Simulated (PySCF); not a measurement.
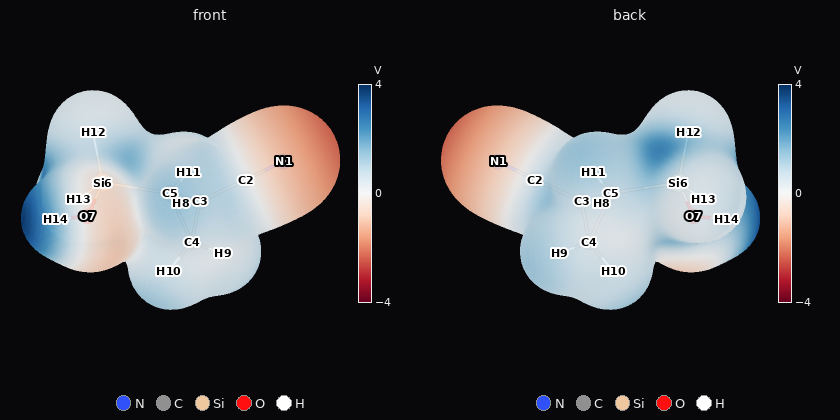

*C₄H₇NOSi. The molecular electrostatic potential painted on the density surface at 0.004 e/bohr³, seen from the front and from behind; red is negative and blue positive.*

Geometry: GFN2-xTB.

These are results of PBE0/pcSseg-1, SCF density, gas phase, non-relativistic in PySCF, not measurements.

```json
{"atom": "N", "x (Å)": "-3.1072", "y (Å)": "-0.4356", "z (Å)": "1.8525"}
{"atom": "C", "x (Å)": "-2.1287", "y (Å)": "-0.0726", "z (Å)": "1.3790"}
{"atom": "C", "x (Å)": "-0.9184", "y (Å)": "0.3570", "z (Å)": "0.7822"}
{"atom": "C", "x (Å)": "-0.9318", "y (Å)": "0.8018", "z (Å)": "-0.6549"}
{"atom": "C", "x (Å)": "-0.3078", "y (Å)": "-0.5099", "z (Å)": "-0.3017"}
{"atom": "Si", "x (Å)": "1.5575", "y (Å)": "-0.7521", "z (Å)": "-0.3414"}
{"atom": "O", "x (Å)": "2.1267", "y (Å)": "0.6785", "z (Å)": "0.1829"}
{"atom": "H", "x (Å)": "-0.2465", "y (Å)": "0.8672", "z (Å)": "1.4617"}
{"atom": "H", "x (Å)": "-1.8785", "y (Å)": "0.8004", "z (Å)": "-1.1765"}
{"atom": "H", "x (Å)": "-0.2871", "y (Å)": "1.6287", "z (Å)": "-0.9114"}
{"atom": "H", "x (Å)": "-0.8946", "y (Å)": "-1.3833", "z (Å)": "-0.5625"}
{"atom": "H", "x (Å)": "1.9550", "y (Å)": "-1.8264", "z (Å)": "0.5683"}
{"atom": "H", "x (Å)": "2.0017", "y (Å)": "-1.0150", "z (Å)": "-1.7104"}
{"atom": "H", "x (Å)": "3.0590", "y (Å)": "0.8608", "z (Å)": "0.2500"}
```

Where is the surface potential most negative and most positive?

The most negative region (about −2.2 V) lies over N1, the most positive (about +3.6 V) over H14. N1 is a likely acceptor of a hydrogen bond.

What dipole moment does the calculation give?

Its dipole moment is 5.36 D.

The PBE0/pcSseg-1 NMR shielding run behind this (14 atoms in its input) took 47 s (wall time) on one thread of Arm Neoverse N1, with a peak memory of 0.73 GiB. The host was shared, so the time is rough.
